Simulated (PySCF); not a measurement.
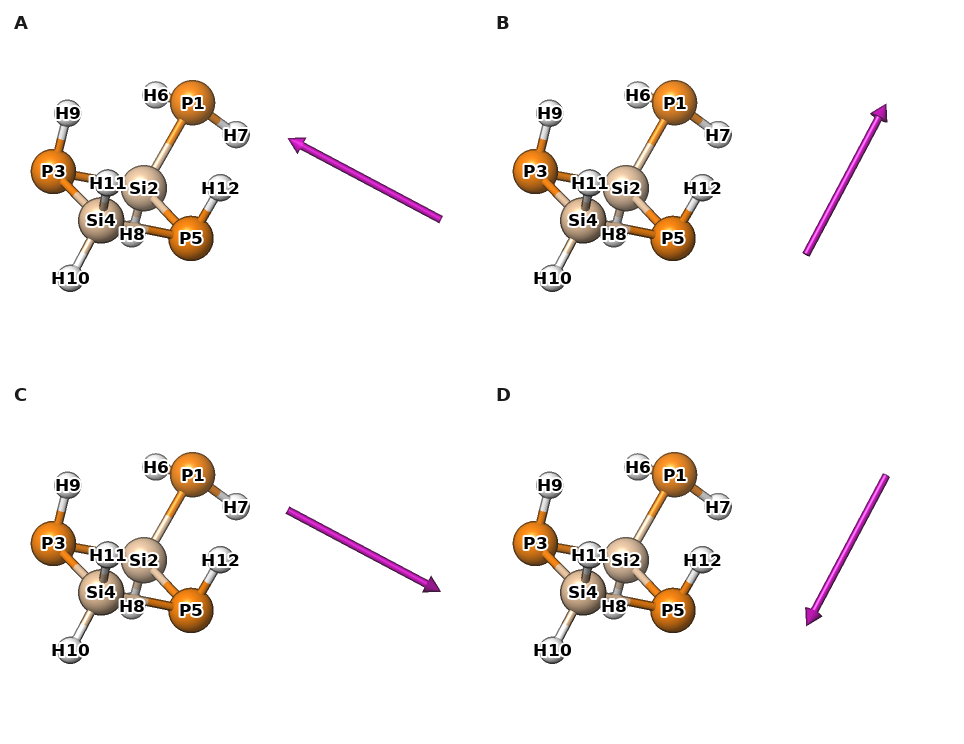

The same molecule four times, each with an arrow. The computed structure is the end point of a GFN2-xTB optimisation. No frequency run is at hand to confirm it as a minimum. Properties computed with B3LYP/pcJ-1, gas phase (PySCF 2.14.0).

### Which arrow points along the dipole moment, from the negative to the positive end?

B. The dipole moment is 0.96 D; it points from the side of H10 to the side of P1, H6, H7 (the outermost atoms at the two ends).

The geometry is semi-empirical. Around P, Si such bond lengths and angles can be off by a tenth of an ångström or more and by several degrees, and values that hang on the shape move with them.

Run time: the B3LYP/pcJ-1 indirect spin-spin coupling run behind this (12 atoms in its input) took 74 s on one thread (processor not recorded).
